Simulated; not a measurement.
**CdS (rock salt): energy and pressure against volume**

The task, for CdS (rock salt): map energy and pressure against volume.

Method: DFT PBEsol, scalar-relativistic, plane waves, PAW.

## 1. The starting structure

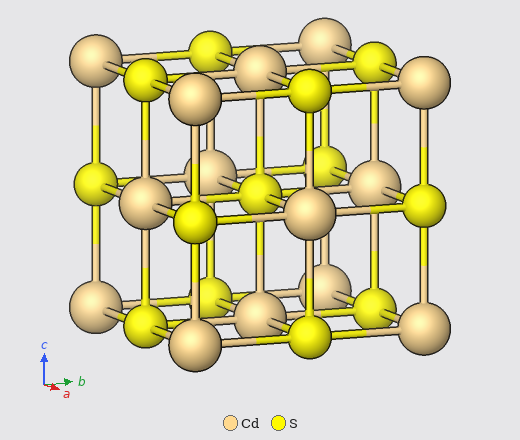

Start, viewed slightly off an axis; cadmium orange, sulfur yellow. Atoms on the faces are drawn again on the opposite ones. The cell drawn here is the conventional one.

As a file:

```cif
data_structure
_symmetry_space_group_name_H-M 'Fm-3m'
_symmetry_Int_Tables_number 225
_cell_length_a 5.4913
_cell_length_b 5.4913
_cell_length_c 5.4913
_cell_angle_alpha 90.000
_cell_angle_beta 90.000
_cell_angle_gamma 90.000
_cell_volume 165.59
loop_
_atom_site_label
_atom_site_type_symbol
_atom_site_symmetry_multiplicity
_atom_site_Wyckoff_symbol
_atom_site_fract_x
_atom_site_fract_y
_atom_site_fract_z
_atom_site_occupancy
Cd1 Cd 4 a 0.00000 0.00000 0.00000 1
S1 S 4 b 0.50000 0.00000 0.00000 1
```

## 2. Volume × 1.04

input.yaml

```yaml
crystal:
  lattice:
    - [0.0, 2.7456619844, 2.7456619844]
    - [2.7456619844, 0.0, 2.7456619844]
    - [2.7456619844, 2.7456619844, 0.0]
  atoms:
    - { symbol: Cd, position: [0.0, 0.0, 0.0] }
    - { symbol: S, position: [0.5, 0.5, 0.5] }
scf:
  occupations: { method: gaussian, width: 0.03 }
output:
  forces: true
  stress: true
  eigenvalues: true
  write_density: true
  write_potential: true
  elf: true
  volumetric_format: npy
hamiltonian:
  xc: pbesol
basis:
  ecutwfc: 500
kpoints:
  mp_grid: { grid: [12, 12, 12] }
```

Run with:

```
dft run input.yaml --threads 1 --pin off --max-ram 2867MiB --backend cpu --events-out ev --progress --plain --runs-dir out
```

Output, shortened:

```text
[...]
Pseudopotentials: kind: paw
Pseudopotential: Cd, paw, valence charge 20, recommended cutoff 420 eV (normal), Cd.paw
Pseudopotential: S, paw, valence charge 6, recommended cutoff 420 eV (normal), S.paw
Functional definition: PBEsol
[...]
Crystal: 2 atoms, lattice volume = 41.397 Å³
Basis set: ecut = 500 eV, 1067 PW (Γ), exchange–correlation on 60×60×60 points (8 copies of the dense FFT grid, shifted against one another)
Bands: 17, of which v1, the nominal top of the filled ones, is band 13 counted from 1 (12 counted from 0)
Symmetry: 48 space group operations
Space group: Fm-3m (ITA 225), of the structure as read, at distance tolerance 3.5e-5 Å
k-points: 72 of 1728
[...]
SCF iter   1: F=—  HF=-9070.037806 eV  |F-HF|=—  |Δ(HF+E_count)|=         —  Δρ=5.43e-3  dr2=1.46e-2  ethr=1.77e-3  ⟨swp⟩=4.9  Hψ=5877  notcnv=0
[...]
SCF iter   6: F=-9070.033715 eV  HF=-9070.033715 eV  |F-HF|=8.80e-10  |Δ(HF+E_count)|=   1.14e-8  Δρ=2.01e-6  dr2=6.54e-10  ethr=8.61e-11  ⟨swp⟩=5.0  Hψ=6402  notcnv=0
[...]
SCF converged after 6 iterations
Free energy (F): -9070.033715 eV
[...]
E sigma→0 (E₀):  -9070.033714 eV
Entropy (-TS):   -0.000001 eV (-0.001 meV/atom)
Fermi energy:    9.485448 eV
[...]
--- Forces (eV/Å), atoms counted from 1 ---
  atom   1  Cd    -0.00000000     0.00000000    -0.00000000
  atom   2  S      0.00000000    -0.00000000    -0.00000000
[...]
--- Stress (GPa, compression-positive) ---
       -3.863651       0.000000       0.000000
        0.000000      -3.863651       0.000000
        0.000000      -0.000000      -3.863651
  P = ⅓ Tr σ = -3.8637 GPa (-38.637 kbar)
--- Band table (eV; the first three rows and the last of 72) ---
  k-point 0: bands = ["-92.0394", "-53.1408", "-53.1408", "-53.1408", "-3.3304", "1.8339", "1.8339", "1.8366", "1.8366", "1.8366", "8.6612", "8.6612", "8.6612", "10.1515", "18.4850", "18.4850", "18.4850"]
[...]
```

Wall time 7.1 s (1 thread of Intel Xeon at 2.30GHz, shared host); peak memory 0.42 GiB.

Axes a, b and c in the maps are those of this run's conventional cell (a, b, c = 5.491, 5.491, 5.491 Å).

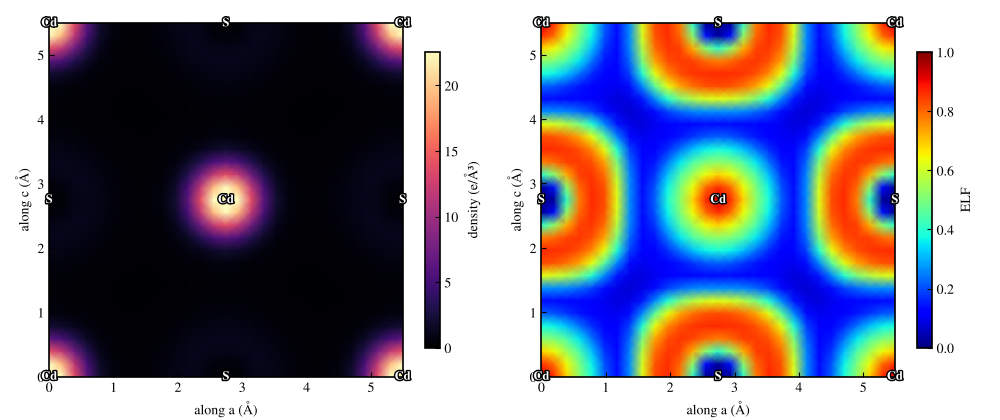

Density (left) and ELF (right) in a lattice plane of the grid's cell (edges 5.49 and 5.49 Å, at 0.000 of the third edge), which holds Cd and S. Only atoms in the plane are labelled; the density scale stops at 22.55 e/Å³. Both are smooth fields of the valence electrons: close to the nuclei they are not physical.

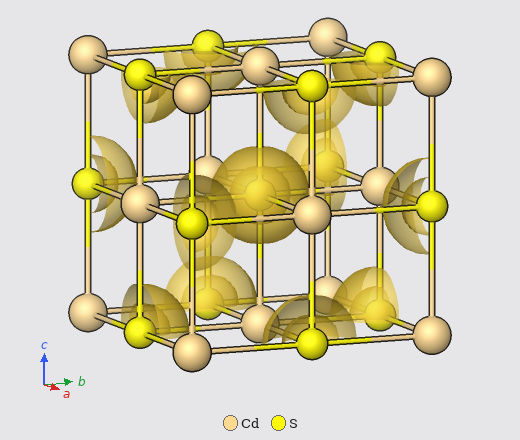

Surface of ELF = 0.80, drawn in one cell.

The highest ELF values outside the cores: 0.86 in the shell around S, 0.8 Å from S.

## 3. Volume × 1.01

input.yaml

```yaml
crystal:
  lattice:
    - [0.0, 2.7190033884, 2.7190033884]
    - [2.7190033884, 0.0, 2.7190033884]
    - [2.7190033884, 2.7190033884, 0.0]
  atoms:
    - { symbol: Cd, position: [0.0, 0.0, 0.0] }
    - { symbol: S, position: [0.5, 0.5, 0.5] }
scf:
  occupations: { method: gaussian, width: 0.03 }
output:
  forces: true
  stress: true
  eigenvalues: true
hamiltonian:
  xc: pbesol
basis:
  ecutwfc: 500
kpoints:
  mp_grid: { grid: [12, 12, 12] }
```

Run with:

```
dft run input.yaml --threads 1 --pin off --max-ram 2867MiB --backend cpu --events-out ev --progress --plain --runs-dir out
```

Output, shortened:

```text
[...]
SCF converged after 6 iterations
Free energy (F): -9070.055075 eV
[...]
E sigma→0 (E₀):  -9070.055075 eV
Entropy (-TS):   -0.000001 eV (-0.001 meV/atom)
Fermi energy:    9.973376 eV
[...]
--- Forces (eV/Å), atoms counted from 1 ---
  atom   1  Cd    -0.00000000    -0.00000000    -0.00000000
  atom   2  S      0.00000000    -0.00000000    -0.00000000
[...]
--- Stress (GPa, compression-positive) ---
       -1.808011       0.000000      -0.000000
       -0.000000      -1.808011       0.000000
       -0.000000       0.000000      -1.808011
  P = ⅓ Tr σ = -1.8080 GPa (-18.080 kbar)
--- Band table (eV; the first three rows and the last of 72) ---
  k-point 0: bands = ["-91.5924", "-52.6947", "-52.6947", "-52.6947", "-3.0486", "2.2582", "2.2582", "2.2613", "2.2613", "2.2613", "9.0869", "9.0869", "9.0869", "10.7721", "18.9806", "18.9806", "18.9806"]
[...]
```

Wall time 6.3 s (1 thread of Intel Xeon at 2.30GHz, shared host); peak memory 0.41 GiB.

## 4. Volume × 0.98

input.yaml, as its differences from that of step 3:

```diff
@@ -2,5 +2,5 @@
   lattice:
-    - [0.0, 2.7190033884, 2.7190033884]
-    - [2.7190033884, 0.0, 2.7190033884]
-    - [2.7190033884, 2.7190033884, 0.0]
+    - [0.0, 2.6918115325, 2.6918115325]
+    - [2.6918115325, 0.0, 2.6918115325]
+    - [2.6918115325, 2.6918115325, 0.0]
   atoms:
```

Run with:

```
dft run input.yaml --threads 1 --pin off --max-ram 2867MiB --backend cpu --events-out ev --progress --plain --runs-dir out
```

Output, shortened:

```text
[...]
[... 4 set-up lines as earlier in the session ...]
[...]
Crystal: 2 atoms, lattice volume = 39.009 Å³
Basis set: ecut = 500 eV, 965 PW (Γ), exchange–correlation on 60×60×60 points (8 copies of the dense FFT grid, shifted against one another)
Bands: 17, of which v1, the nominal top of the filled ones, is band 13 counted from 1 (12 counted from 0)
[... 1 set-up line as earlier in the session ...]
Space group: Fm-3m (ITA 225), of the structure as read, at distance tolerance 3.4e-5 Å
k-points: 72 of 1728
[...]
SCF iter   1: F=—  HF=-9070.063294 eV  |F-HF|=—  |Δ(HF+E_count)|=         —  Δρ=5.44e-3  dr2=1.29e-2  ethr=1.77e-3  ⟨swp⟩=5.0  Hψ=5888  notcnv=0
[...]
SCF iter   6: F=-9070.059696 eV  HF=-9070.059696 eV  |F-HF|=4.64e-10  |Δ(HF+E_count)|=   2.28e-8  Δρ=2.42e-6  dr2=1.12e-9  ethr=1.34e-10  ⟨swp⟩=2.0  Hψ=4128  notcnv=0
[...]
SCF converged after 6 iterations
Free energy (F): -9070.059696 eV
[...]
E sigma→0 (E₀):  -9070.059695 eV
Entropy (-TS):   -0.000002 eV (-0.001 meV/atom)
Fermi energy:    10.493144 eV
[...]
--- Forces (eV/Å), atoms counted from 1 ---
  atom   1  Cd    -0.00000000     0.00000000     0.00000000
  atom   2  S      0.00000000     0.00000000    -0.00000000
[...]
--- Stress (GPa, compression-positive) ---
        0.639125      -0.000000       0.000000
        0.000000       0.639125       0.000000
        0.000000       0.000000       0.639125
  P = ⅓ Tr σ = 0.6391 GPa (6.391 kbar)
--- Band table (eV; the first three rows and the last of 72) ---
  k-point 0: bands = ["-91.1216", "-52.2248", "-52.2248", "-52.2248", "-2.7521", "2.7039", "2.7039", "2.7073", "2.7073", "2.7073", "9.5390", "9.5390", "9.5390", "11.4351", "19.5062", "19.5062", "19.5062"]
[...]
```

It took 4 s on 1 thread of Intel Xeon at 2.30GHz, shared host; peak memory 0.39 GiB.

## 5. Volume × 0.95

input.yaml, as its differences from that of step 4:

```diff
@@ -2,5 +2,5 @@
   lattice:
-    - [0.0, 2.6918115325, 2.6918115325]
-    - [2.6918115325, 0.0, 2.6918115325]
-    - [2.6918115325, 2.6918115325, 0.0]
+    - [0.0, 2.6640589215, 2.6640589215]
+    - [2.6640589215, 0.0, 2.6640589215]
+    - [2.6640589215, 2.6640589215, 0.0]
   atoms:
@@ -14,2 +14,6 @@
   eigenvalues: true
+  write_density: true
+  write_potential: true
+  elf: true
+  volumetric_format: npy
 hamiltonian:
```

Run with:

```
dft run input.yaml --threads 1 --pin off --max-ram 2867MiB --backend cpu --events-out ev --progress --plain --runs-dir out
```

Output, shortened:

```text
[...]
SCF converged after 6 iterations
Free energy (F): -9070.044396 eV
[...]
E sigma→0 (E₀):  -9070.044394 eV
Entropy (-TS):   -0.000004 eV (-0.002 meV/atom)
Fermi energy:    11.048030 eV
[...]
--- Forces (eV/Å), atoms counted from 1 ---
  atom   1  Cd    -0.00000000     0.00000000    -0.00000000
  atom   2  S      0.00000000    -0.00000000    -0.00000000
[...]
--- Stress (GPa, compression-positive) ---
        3.550831      -0.000000       0.000000
        0.000000       3.550831      -0.000000
       -0.000000       0.000000       3.550831
  P = ⅓ Tr σ = 3.5508 GPa (35.508 kbar)
--- Band table (eV; the first three rows and the last of 72) ---
  k-point 0: bands = ["-90.6250", "-51.7294", "-51.7294", "-51.7294", "-2.4393", "3.1728", "3.1728", "3.1765", "3.1765", "3.1765", "10.0202", "10.0202", "10.0202", "12.1445", "20.0646", "20.0646", "20.0646"]
[...]
```

Wall time 7.2 s (1 thread of Intel Xeon at 2.30GHz, shared host); peak memory 0.41 GiB.

Axes a, b and c in the maps are those of this run's conventional cell (a, b, c = 5.328, 5.328, 5.328 Å).

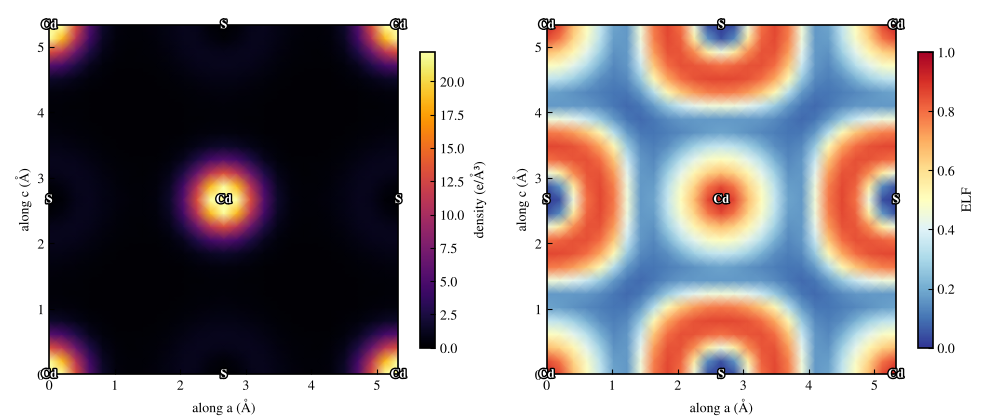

Density (left) and ELF (right) in a lattice plane of the grid's cell (edges 5.33 and 5.33 Å, at 0.000 of the third edge), which holds Cd and S. Only atoms in the plane are labelled; the density scale stops at 22.21 e/Å³. Both are smooth fields of the valence electrons: close to the nuclei they are not physical.

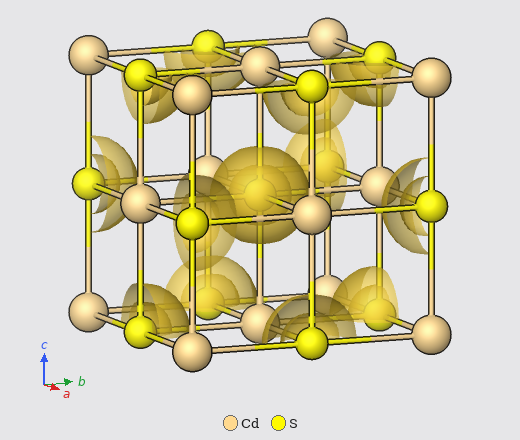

Surface of ELF = 0.80, drawn in one cell.

Outside the cores ELF peaks at 0.86 in the shell around S, 0.8 Å from S.

## 6. Volume × 0.92

input.yaml

```yaml
crystal:
  lattice:
    - [0.0, 2.6357157191, 2.6357157191]
    - [2.6357157191, 0.0, 2.6357157191]
    - [2.6357157191, 2.6357157191, 0.0]
  atoms:
    - { symbol: Cd, position: [0.0, 0.0, 0.0] }
    - { symbol: S, position: [0.5, 0.5, 0.5] }
scf:
  occupations: { method: gaussian, width: 0.03 }
output:
  forces: true
  stress: true
  eigenvalues: true
hamiltonian:
  xc: pbesol
basis:
  ecutwfc: 500
kpoints:
  mp_grid: { grid: [12, 12, 12] }
```

Run with:

```
dft run input.yaml --threads 1 --pin off --max-ram 2867MiB --backend cpu --events-out ev --progress --plain --runs-dir out
```

Output, shortened:

```text
[...]
[... 4 set-up lines as earlier in the session ...]
[...]
Crystal: 2 atoms, lattice volume = 36.621 Å³
Basis set: ecut = 500 eV, 941 PW (Γ), exchange–correlation on 60×60×60 points (8 copies of the dense FFT grid, shifted against one another)
Bands: 17, of which v1, the nominal top of the filled ones, is band 13 counted from 1 (12 counted from 0)
[... 1 set-up line as earlier in the session ...]
Space group: Fm-3m (ITA 225), of the structure as read, at distance tolerance 3.3e-5 Å
k-points: 72 of 1728
[...]
SCF iter   1: F=—  HF=-9070.008708 eV  |F-HF|=—  |Δ(HF+E_count)|=         —  Δρ=5.55e-3  dr2=1.16e-2  ethr=1.77e-3  ⟨swp⟩=4.9  Hψ=5865  notcnv=0
[...]
SCF iter   6: F=-9070.005393 eV  HF=-9070.005393 eV  |F-HF|=8.00e-10  |Δ(HF+E_count)|=   1.87e-8  Δρ=2.20e-6  dr2=1.03e-9  ethr=1.08e-10  ⟨swp⟩=2.0  Hψ=3844  notcnv=0
[...]
SCF converged after 6 iterations
Free energy (F): -9070.005393 eV
[...]
E sigma→0 (E₀):  -9070.005388 eV
Entropy (-TS):   -0.000010 eV (-0.005 meV/atom)
Fermi energy:    11.641536 eV
[...]
--- Forces (eV/Å), atoms counted from 1 ---
  atom   1  Cd    -0.00000000     0.00000000     0.00000000
  atom   2  S      0.00000000    -0.00000000     0.00000000
[...]
--- Stress (GPa, compression-positive) ---
        7.015748      -0.000000       0.000000
        0.000000       7.015748       0.000000
        0.000000      -0.000000       7.015748
  P = ⅓ Tr σ = 7.0157 GPa (70.157 kbar)
--- Band table (eV; the first three rows and the last of 72) ---
  k-point 0: bands = ["-90.1004", "-51.2060", "-51.2060", "-51.2060", "-2.1086", "3.6668", "3.6668", "3.6706", "3.6706", "3.6706", "10.5331", "10.5331", "10.5331", "12.9051", "20.6590", "20.6590", "20.6590"]
[...]
```

It took 5 s on 1 thread of Intel Xeon at 2.30GHz, shared host; peak memory 0.41 GiB.

## 7. Volume × 0.89

input.yaml, as its differences from that of step 6:

```diff
@@ -2,5 +2,5 @@
   lattice:
-    - [0.0, 2.6357157191, 2.6357157191]
-    - [2.6357157191, 0.0, 2.6357157191]
-    - [2.6357157191, 2.6357157191, 0.0]
+    - [0.0, 2.6067494651, 2.6067494651]
+    - [2.6067494651, 0.0, 2.6067494651]
+    - [2.6067494651, 2.6067494651, 0.0]
   atoms:
```

Run with:

```
dft run input.yaml --threads 1 --pin off --max-ram 2867MiB --backend cpu --events-out ev --progress --plain --runs-dir out
```

Output, shortened:

```text
[...]
[... 4 set-up lines as earlier in the session ...]
[...]
Crystal: 2 atoms, lattice volume = 35.426 Å³
Basis set: ecut = 500 eV, 893 PW (Γ), exchange–correlation on 54×54×54 points (8 copies of the dense FFT grid, shifted against one another)
Bands: 17, of which v1, the nominal top of the filled ones, is band 13 counted from 1 (12 counted from 0)
[... 2 set-up lines as earlier in the session ...]
k-points: 72 of 1728
[...]
SCF iter   1: F=—  HF=-9069.941463 eV  |F-HF|=—  |Δ(HF+E_count)|=         —  Δρ=5.66e-3  dr2=1.13e-2  ethr=1.77e-3  ⟨swp⟩=5.2  Hψ=5869  notcnv=0
[...]
SCF iter   6: F=-9069.938174 eV  HF=-9069.938174 eV  |F-HF|=7.57e-10  |Δ(HF+E_count)|=   1.96e-8  Δρ=2.11e-6  dr2=8.88e-10  ethr=9.54e-11  ⟨swp⟩=1.8  Hψ=3708  notcnv=0
[...]
SCF converged after 6 iterations
Free energy (F): -9069.938174 eV
[...]
E sigma→0 (E₀):  -9069.938161 eV
Entropy (-TS):   -0.000027 eV (-0.013 meV/atom)
Fermi energy:    12.277600 eV
[...]
--- Forces (eV/Å), atoms counted from 1 ---
  atom   1  Cd    -0.00000000     0.00000000    -0.00000000
  atom   2  S      0.00000000    -0.00000000    -0.00000000
[...]
--- Stress (GPa, compression-positive) ---
       11.141560       0.000000       0.000000
        0.000000      11.141560      -0.000000
        0.000000       0.000000      11.141560
  P = ⅓ Tr σ = 11.1416 GPa (111.416 kbar)
--- Band table (eV; the first three rows and the last of 72) ---
  k-point 0: bands = ["-89.5452", "-50.6524", "-50.6524", "-50.6524", "-1.7584", "4.1880", "4.1880", "4.1918", "4.1918", "4.1918", "11.0811", "11.0811", "11.0811", "13.7218", "21.2932", "21.2932", "21.2932"]
[...]
```

It took 4.9 s on 1 thread of Intel Xeon at 2.30GHz, shared host; peak memory 0.4 GiB.

## 8. Energy and pressure against volume

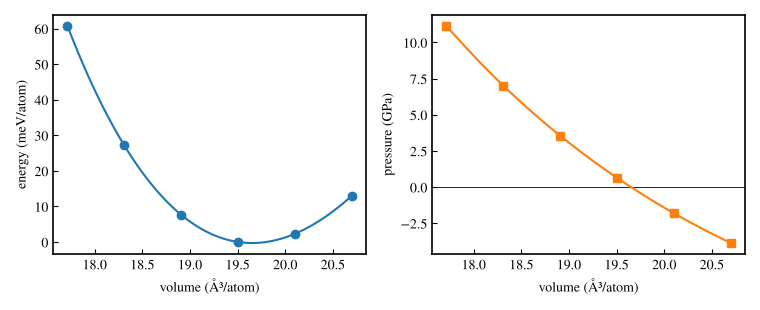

Energy and pressure against volume; lines are the Birch–Murnaghan fit to the energies.

## 9. Summary of results

```
step  volume (Å³/atom)  pressure (GPa)  energy above the lowest (meV/atom)  gap on the mesh (eV)   time
   2             20.70            -3.9                                13.0                  0.14  7.1 s
   3             20.10            -1.8                                 2.3                  0.13  6.3 s
   4             19.50             0.6                                 0.0                  0.12    4 s
   5             18.91             3.6                                 7.7                  0.11  7.2 s
   6             18.31             7.0                                27.2                  0.09    5 s
   7             17.71            11.1                                60.8                  0.07  4.9 s
```

| quantity | value |
| --- | --- |
| equilibrium volume of the third-order Birch–Murnaghan fit | 19.65 Å³/atom |
| bulk modulus, its pressure derivative | 84 GPa, 4.7 |

In words: The fit holds to 0.01 meV/atom up to 11 GPa.
